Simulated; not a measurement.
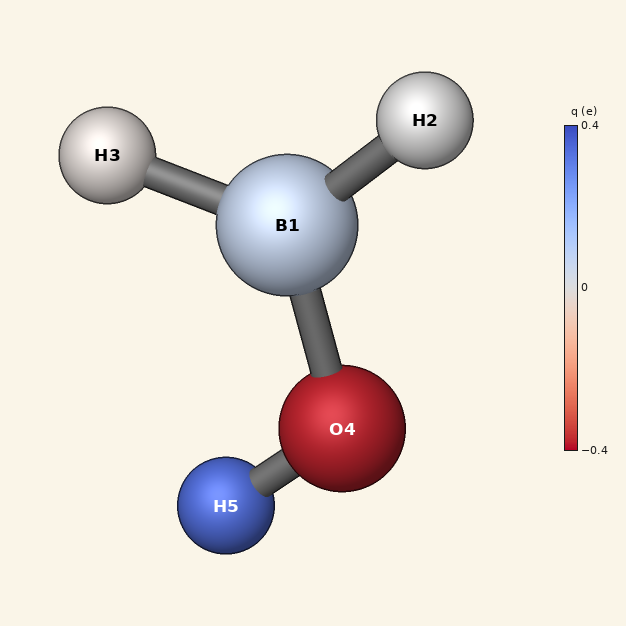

Atoms are coloured by their Mulliken charges. The geometry was computed by an optimisation with PBE0-D4/def2-TZVP. Method: RKS PBE0-D4/def2-TZVP.

List the Mulliken charges.

| atom | value (e) |
| --- | --- |
| B1 | 0.06 |
| H2 | 0.00 |
| H3 | −0.01 |
| O4 | −0.38 |
| H5 | 0.33 |

Mulliken values depend strongly on the basis set and can even reverse the polarity of a bond.

The PBE0-D4/def2-TZVP vibrational analysis behind this (5 atoms in its input) took 13 s (wall time) on 2 threads of AMD EPYC 7R43. The host was shared with other jobs. The program was a development build.
